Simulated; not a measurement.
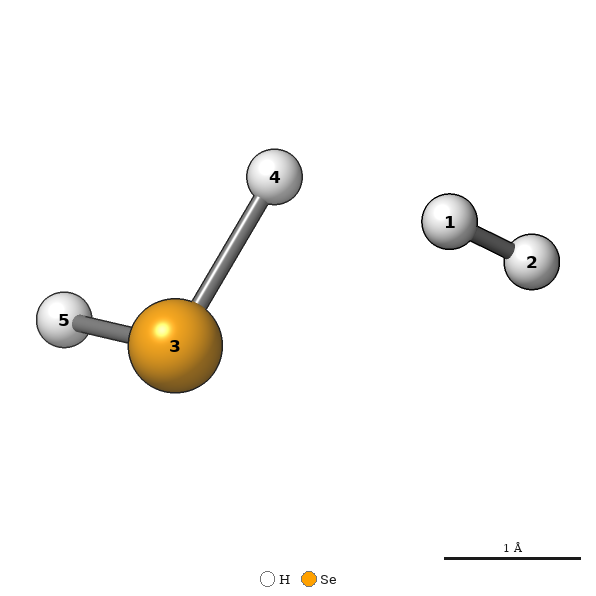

(Drawn from a calculation with the program.)

Numbered structure. Geometry: a pair of rigid molecules at a changed separation.

Estimate the angles H4–Se3–H5.

| angle | degrees |
| --- | --- |
| H4–Se3–H5 | 91.2 |

The PBE-D4/def2-TZVPPD run behind this (5 atoms in its input) took 0.7 s on 2 threads (processor not recorded). The program was a development build.
